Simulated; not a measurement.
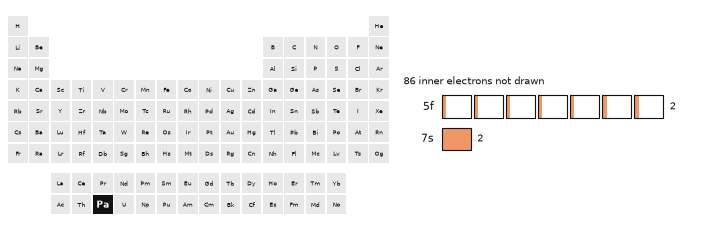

*Left, the place of protactinium in the periodic table; right, the outer shells as the input fills them: a box for each of the 2l + 1 orbitals, shaded by the share of the shell that is filled, with the electron count at the right.*

**Run report: Pa⁺, atomic calculation**

System: the protactinium ion Pa⁺ in the configuration [Rn] 5f2 7s2 (high spin).
Method: scalar-relativistic Kohn-Sham, r2SCAN, spin-polarised, spherical densities, finite nucleus (the in-house radial solver).

## The input
```
Z 91
configuration [Rn] 5f2 7s2
relativity scalar-relativistic
functional r2scan,r2scan
spin polarised
nucleus finite rms 5.6995 fm
c 137.035999084
threshold 0.1
max_iterations 61
```

Energies in input and log are in hartree, lengths in bohr (the nuclear radius in fm).

Hardware: 1 thread of Intel Xeon, 108 GiB of memory available, shared host.

The run was one of a batch that the task file lists, launched with:
```bash
python <driver script> task.json out
```

## The program's output
```
1s      1   1.0000       -4153.57908006
2s      1   1.0000        -774.94005240
2p      1   3.0000        -646.51731095
3s      1   1.0000        -195.64505906
3p      1   3.0000        -159.75740594
3d      1   5.0000        -127.93297087
4s      1   1.0000         -49.99218055
4p      1   3.0000         -38.21890687
4d      1   5.0000         -26.09961499
4f      1   7.0000         -13.21025720
5s      1   1.0000         -11.26026968
5p      1   3.0000          -7.66237242
5d      1   5.0000          -3.77937054
5f      1   2.0000          -0.36174586
6s      1   1.0000          -2.00924376
6p      1   3.0000          -1.13116413
7s      1   1.0000          -0.36308589
1s      2   1.0000       -4153.57911362
2s      2   1.0000        -774.94031066
2p      2   3.0000        -646.51747622
3s      2   1.0000        -195.63696107
3p      2   3.0000        -159.74905508
3d      2   5.0000        -127.92675254
4s      2   1.0000         -49.98804126
4p      2   3.0000         -38.21602139
4d      2   5.0000         -26.09621761
4f      2   7.0000         -13.20330583
5s      2   1.0000         -11.23601533
5p      2   3.0000          -7.62689578
5d      2   5.0000          -3.73107044
5f      2   0.0000          -0.30833365
6s      2   1.0000          -1.96077216
6p      2   3.0000          -1.09415312
7s      2   1.0000          -0.35303418
Etot -27193.625300326472
Ekin 31801.94430844267
Encl -68653.22140437088
Eh 10120.404269614726
Exc -462.7524740129919
err 2.8107970410402104e-05
it 11
```

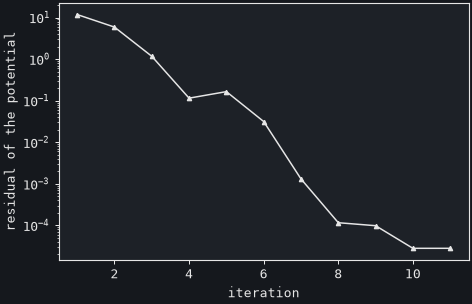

*Convergence: residual of the potential against the iteration.*

The residual falls almost steadily, with no more than small rises or pauses. It goes from 12 to 2.8×10⁻⁵ in 11 steps.

## What the run reported

| quantity | value |
| --- | --- |
| outcome | converged |
| total energy | −27193.6253 hartree |
| kinetic energy | 31801.9443 hartree |
| electron–nucleus energy | −68653.2214 hartree |
| Hartree energy | 10120.4043 hartree |
| exchange–correlation energy | −462.752474 hartree |
| radius at density 0.001 e/bohr³ | 5.07 bohr |
| SCF iterations | 11 |

## What is odd here

A numerical setting was moved from its usual value: convergence threshold tolx = 0.1. The program ran to the end, and its total energy equals that of the same run with the usual input (−27193.62530 hartree) within 10⁻⁵ hartree, so the oddity leaves no trace in it.

Of two timed runs behind this, the shorter needed 0.23 s of wall time and the longer 2.9 s, on one thread of Intel Xeon 6975P-C. The machines were shared, so the times are rough.
